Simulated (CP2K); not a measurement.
# SbClF2 (SMILES [F][Sb]([F])[Cl]): a first try and a second

Wanted: energy and gradient of SbClF2, IPEA1-xTB.

Program for the calculation: CP2K 2026.2.

3 further runs of the same task are left out: 1 that didn't finish, 2 set aside as unsound or not needed.

## 1. The structure to begin with

The species is SbClF2 (4 atoms), meant as a singlet with charge 0. As SMILES, `[F][Sb]([F])[Cl]`. The shape is that of a PBE0-D4/def2-TZVP optimisation.

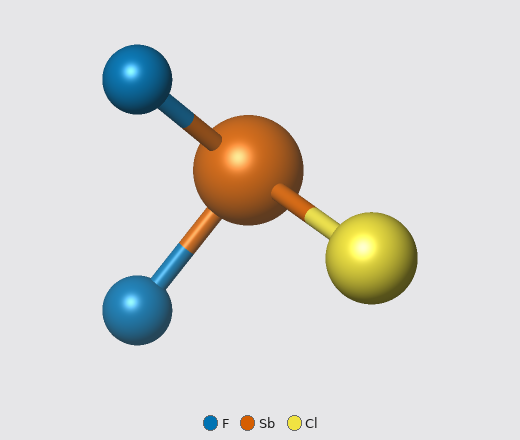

Viewed from a chosen angle; fluorine blue, antimony orange, chlorine yellow.

## 2. Try one

The input, qs.inp:

```
&FORCE_EVAL
  METHOD Quickstep
  &DFT
    CHARGE -4
    &QS
      METHOD XTB
      EPS_DEFAULT 1.0E-10
      &XTB
        GFN_TYPE TBLITE
        &TBLITE
          METHOD IPEA1
        &END TBLITE
        CHECK_ATOMIC_CHARGES F
      &END XTB
    &END QS
    &POISSON
      PERIODIC NONE
      POISSON_SOLVER ANALYTIC
    &END POISSON
    &SCF
      SCF_GUESS ATOMIC
      EPS_SCF 1.0E-07
      MAX_SCF 94
      ADDED_MOS 4
      &DIAGONALIZATION
        ALGORITHM STANDARD
      &END DIAGONALIZATION
      &MIXING
        METHOD DIRECT_P_MIXING
        ALPHA 0.4
      &END MIXING
      &SMEAR ON
        METHOD FERMI_DIRAC
        ELECTRONIC_TEMPERATURE [K] 300
      &END SMEAR
    &END SCF
    &PRINT
      &MOMENTS
        PERIODIC F
        REFERENCE COM
        MAX_MOMENT 1
      &END MOMENTS
      &MO ON
        ENERGIES T
        OCCUPATION_NUMBERS T
        NDIGITS 6
        &EACH
          QS_SCF 0
        &END EACH
        ADD_LAST NUMERIC
      &END MO
      &HIRSHFELD OFF
      &END HIRSHFELD
    &END PRINT
  &END DFT
  &SUBSYS
    &CELL
      ABC 14.4 13.5 15
      PERIODIC NONE
    &END CELL
    &COORD
      SCALED T
      F    0.43109722   0.47820000   0.59918667
      Sb   0.51031944   0.55457778   0.52569333
      F    0.58477083   0.44542222   0.49176000
      Cl   0.41522917   0.55265185   0.40081333
    &END COORD
  &END SUBSYS
  &PRINT
    &FORCES ON
    &END FORCES
  &END PRINT
&END FORCE_EVAL

&GLOBAL
  PROJECT qs
  RUN_TYPE ENERGY_FORCE
  PRINT_LEVEL MEDIUM
&END GLOBAL
```

Run with:

```console
$ OMP_NUM_THREADS=1 cp2k.psmp qs.inp > qs.out
```

The program printed:

```text
CP2K| version string:                                       CP2K version 2026.2
[...]
 GLOBAL| Method name                                                        CP2K
[...]
 GLOBAL| Run type                                                   ENERGY_FORCE
[...]
                             - Atoms:                                          4
[...]
                             - Spherical basis functions:                     28
[...]
 Number of electrons:                                                         30
[...]
  *** SCF run converged in    51 steps ***
[...]
  Fermi energy:                                                -0.98096963704387
[...]
 TB_DIPOLE| Moment [Debye]         70.83469592     -12.91136750     100.81643962
 TB_DIPOLE| Derivative [a.u.]       0.00000000       0.00000000       0.00000000
[...]
 ENERGY| Total FORCE_EVAL ( QS ) energy [hartree]           -108.772616221110411
 FORCES| Atomic forces [hartree/bohr]
 FORCES|   Atom     x               y               z               |f|
 FORCES|      1 -7.19829141E-03  1.17292988E-01 -2.78700899E-01   3.02462645E-01
 FORCES|      2 -7.12347255E+00 -1.97302310E-01 -9.72786384E+00   1.20587779E+01
 FORCES|      3 -2.26632407E-01  1.61162451E-01 -1.18880140E-01   3.02436888E-01
 FORCES|      4  7.35730325E+00 -8.11531292E-02  1.01254449E+01   1.25164344E+01
 FORCES| Sum    -1.77635684E-15 -1.66533454E-16  1.77635684E-15
 FORCES| Total atomic force                                       2.51766174E-15
[...]
```

Run time: 0.32 s. Hardware: 1 thread of Arm Neoverse V1, shared host.

## 3. Diagnosis

It ran to the end. The result can't be trusted all the same.

What is wrong: the charge typed isn't that of the species meant. To mend it: charge 0 in place of -4.

## 4. Try two

The input, molecule.inp:

```
&GLOBAL
   PROJECT molecule
   RUN_TYPE ENERGY_FORCE
   PRINT_LEVEL MEDIUM
&END GLOBAL

&FORCE_EVAL
   METHOD QS
   &DFT
      CHARGE 0
      MULTIPLICITY 1
      &QS
         METHOD XTB
         EPS_DEFAULT 1.0E-10
         &XTB
            GFN_TYPE TBLITE
            &TBLITE
               METHOD IPEA1
            &END TBLITE
            CHECK_ATOMIC_CHARGES F
         &END XTB
      &END QS
      &POISSON
         PERIODIC NONE
         POISSON_SOLVER ANALYTIC
      &END POISSON
      &SCF
         SCF_GUESS ATOMIC
         EPS_SCF 1.0E-07
         MAX_SCF 150
         ADDED_MOS 4
         &DIAGONALIZATION
            ALGORITHM STANDARD
         &END DIAGONALIZATION
         &MIXING
            METHOD DIRECT_P_MIXING
            ALPHA 0.4
         &END MIXING
         &SMEAR ON
            METHOD FERMI_DIRAC
            ELECTRONIC_TEMPERATURE [K] 300
         &END SMEAR
      &END SCF
      &PRINT
         &MOMENTS
            PERIODIC F
            REFERENCE COM
            MAX_MOMENT 1
         &END MOMENTS
         &MO ON
            ENERGIES T
            OCCUPATION_NUMBERS T
            NDIGITS 6
            &EACH
               QS_SCF 0
            &END EACH
            ADD_LAST NUMERIC
         &END MO
         &HIRSHFELD OFF
         &END HIRSHFELD
      &END PRINT
   &END DFT
   &SUBSYS
      &CELL
         ABC [angstrom] 14.4 13.5 15
         PERIODIC NONE
      &END CELL
      &COORD
         SCALED T
         F    0.43109722   0.47820000   0.59918667
         Sb   0.51031944   0.55457778   0.52569333
         F    0.58477083   0.44542222   0.49176000
         Cl   0.41522917   0.55265185   0.40081333
      &END COORD
   &END SUBSYS
   &PRINT
      &FORCES ON
      &END FORCES
   &END PRINT
&END FORCE_EVAL
```

Run with:

```console
$ OMP_NUM_THREADS=1 cp2k.psmp -i molecule.inp -o molecule.out
```

The program printed:

```text
CP2K| version string:                                       CP2K version 2026.2
[...]
 GLOBAL| Method name                                                        CP2K
[...]
 GLOBAL| Run type                                                   ENERGY_FORCE
[...]
                             - Atoms:                                          4
[...]
                             - Spherical basis functions:                     28
[...]
 Number of electrons:                                                         26
[...]
  *** SCF run converged in    12 steps ***
[...]
  Fermi energy:                                                -0.30198350144172
[...]
 TB_DIPOLE| Moment [Debye]          0.57560508       3.47020702      -0.16234255
 TB_DIPOLE| Derivative [a.u.]       0.00000000       0.00000000       0.00000000
[...]
 ENERGY| Total FORCE_EVAL ( QS ) energy [hartree]            -17.701463602122256
 FORCES| Atomic forces [hartree/bohr]
 FORCES|   Atom     x               y               z               |f|
 FORCES|      1 -2.04908632E-02 -2.10613792E-02  1.64872907E-02   3.36940340E-02
 FORCES|      2  3.24666995E-03  5.25833886E-02 -9.98823725E-03   5.36219965E-02
 FORCES|      3  1.55312640E-02 -2.82596812E-02 -9.74590595E-03   3.36869771E-02
 FORCES|      4  1.71292932E-03 -3.26232818E-03  3.24685247E-03   4.91110609E-03
 FORCES| Sum    -6.33174069E-17  1.86049093E-16 -4.42354486E-17
 FORCES| Total atomic force                                       2.01445114E-16
[...]
```

Run time: 0.26 s. Hardware: 1 thread of Arm Neoverse V1, shared host.

## 5. Results

At IPEA1-xTB:

```
                                 quantity         value
                             total energy  -17.70146 Eh
dipole moment (from atomic charges alone)        3.52 D
                              HOMO energy     -13.46 eV
                              LUMO energy      -7.32 eV
                            HOMO–LUMO gap       6.14 eV
                 largest force on an atom    2.757 eV/Å
```

What this shows: The dipole comes from point charges on the atoms alone, without atomic dipoles, so it is partial. The largest force is 2.76 eV/Å: the shape isn't a stationary point for this species at this level.
